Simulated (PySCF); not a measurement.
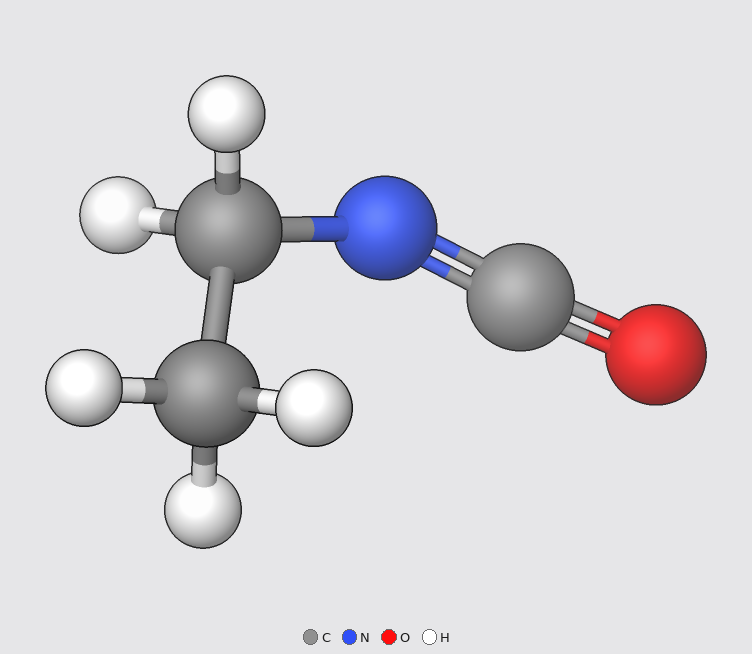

A ball-and-stick model of a molecule. Double and triple bonds are drawn as two and three sticks.

Identify the structure.

It has 10 atoms: 3 carbon, 5 hydrogen, 1 nitrogen and 1 oxygen (C₃H₅NO). Its SMILES string is `CCN=C=O`. It has no ring. Coordination: 2 C tetrahedral; 1 N bent; 1 C linear.

The parts below concern this one geometry. Atoms keep their numbers from picture to picture. Computed geometry: PBE0-D3(BJ)/def2-SVP optimisation. No frequency run is at hand to confirm it as a minimum.

## Geometry

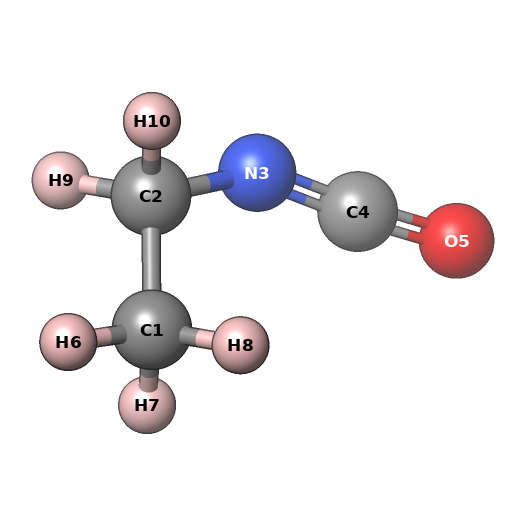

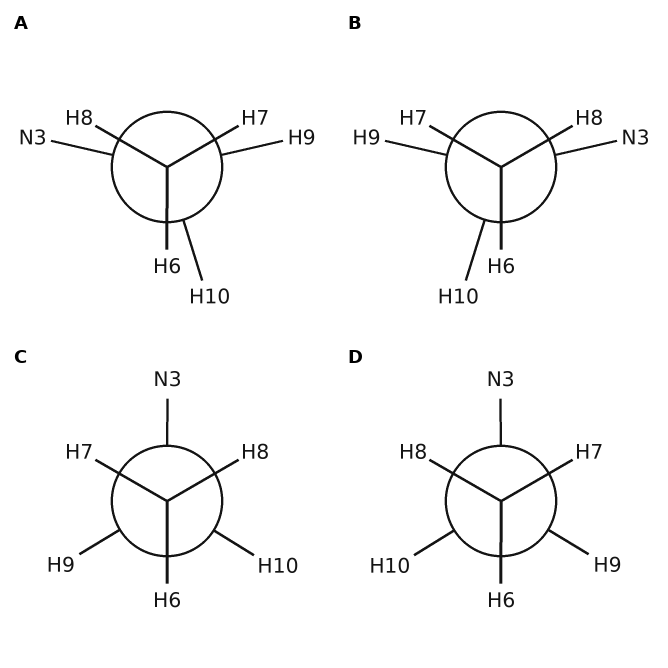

Distant atoms are faded towards the background colour. Bonds that would overlap in a projection are set slightly apart. No frequency run is at hand to confirm it as a minimum.

Which Newman projection shows the view along C1–C2, with C1 in front?

D. The torsion angle H6–C1–C2–N3 is 180°, antiperiplanar (anti).

## Dipole moment

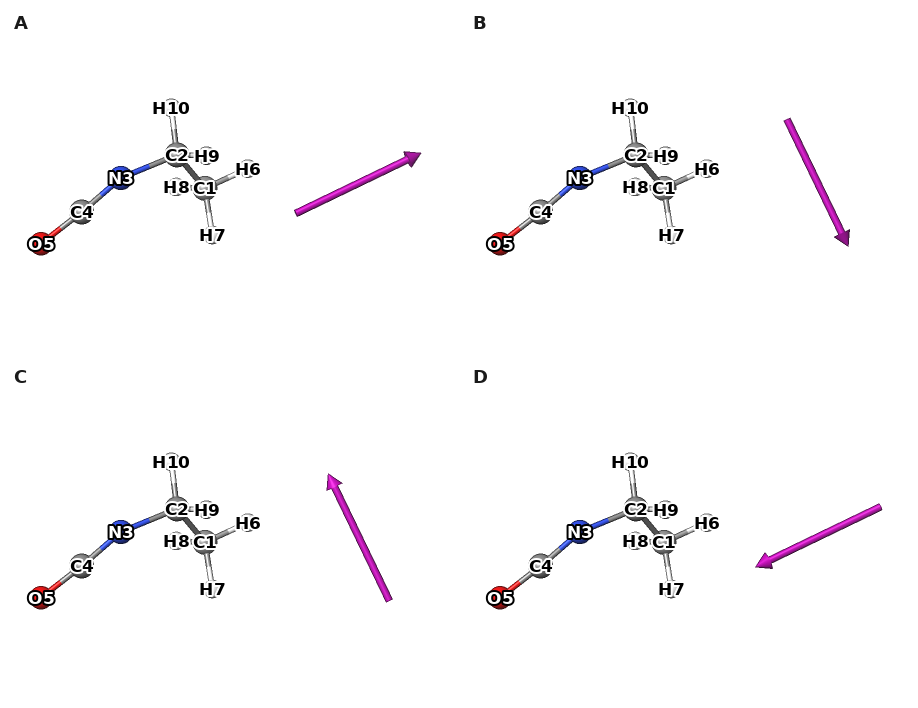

The same molecule four times, each with an arrow. No frequency run is at hand to confirm it as a minimum. Method: PBE0/cc-pVTZ, gas phase (PySCF 2.14.0).

Which arrow points along the dipole moment, from the negative to the positive end?

A. The dipole moment is 3.17 D; it points from the side of O5 to the side of H6 (the outermost atoms at the two ends).

## Spin–spin coupling

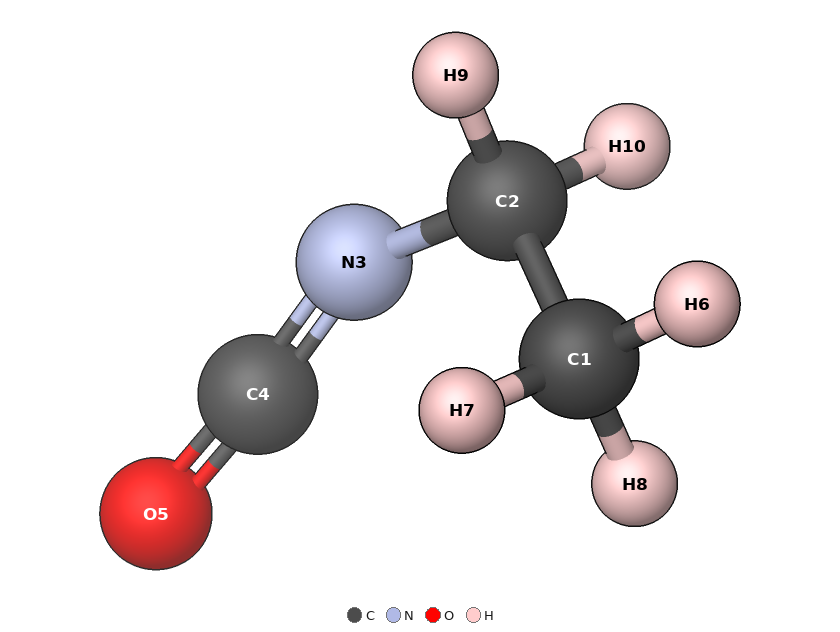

No frequency run is at hand to confirm it as a minimum. Properties computed with PBE0/pcJ-1 indirect spin-spin coupling, non-relativistic, gas phase (PySCF 2.14.0). Isotopes: 13C, 1H, 15N, 17O.

Give the spin–spin coupling constants of these pairs, with the number of bonds between them: C2/N3, N3/C4, C1/N3, N3/H10, N3/O5, N3/H7, N3/H8, N3/H6.

```json
{"pair": "C2, N3", "bonds apart": "1", "J (Hz)": "−15.4"}
{"pair": "N3, C4", "bonds apart": "1", "J (Hz)": "−61.7"}
{"pair": "C1, N3", "bonds apart": "2", "J (Hz)": "2.2"}
{"pair": "N3, H10", "bonds apart": "2", "J (Hz)": "1.0"}
{"pair": "N3, O5", "bonds apart": "2", "J (Hz)": "4.1"}
{"pair": "N3, H7", "bonds apart": "3", "J (Hz)": "−1.3"}
{"pair": "N3, H8", "bonds apart": "3", "J (Hz)": "−1.4"}
{"pair": "N3, H6", "bonds apart": "3", "J (Hz)": "−6.4"}
```

## NMR shielding

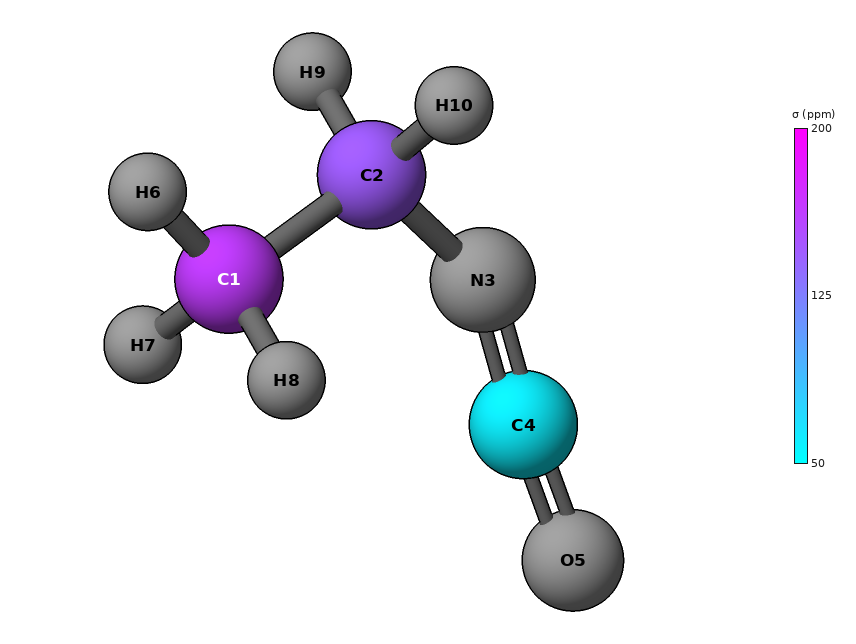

Atoms are coloured by their isotropic NMR shieldings (C only, the others grey). No frequency run is at hand to confirm it as a minimum. Method: GIAO PBE0/IGLO-III NMR shielding, non-relativistic, gas phase (PySCF 2.14.0).

Give the isotropic NMR shieldings of the C atoms atom by atom.

| atom | σ (ppm) |
| --- | --- |
| C1 | 164.0 |
| C2 | 144.4 |
| C4 | 59.3 |

Wall times with 10 atoms in the input: PBE0/pcJ-1 indirect spin-spin coupling, 13 s; PBE0/IGLO-III NMR shielding, 16 s; PBE0/cc-pVTZ NMR shielding, 17 s; PBE0-D3(BJ)/def2-SVP geometry optimisation, 22 s. They ran on one thread of Arm Neoverse V1. The times give a sense of scale, and aren't a controlled comparison. The hosts were shared, so the times are rough.
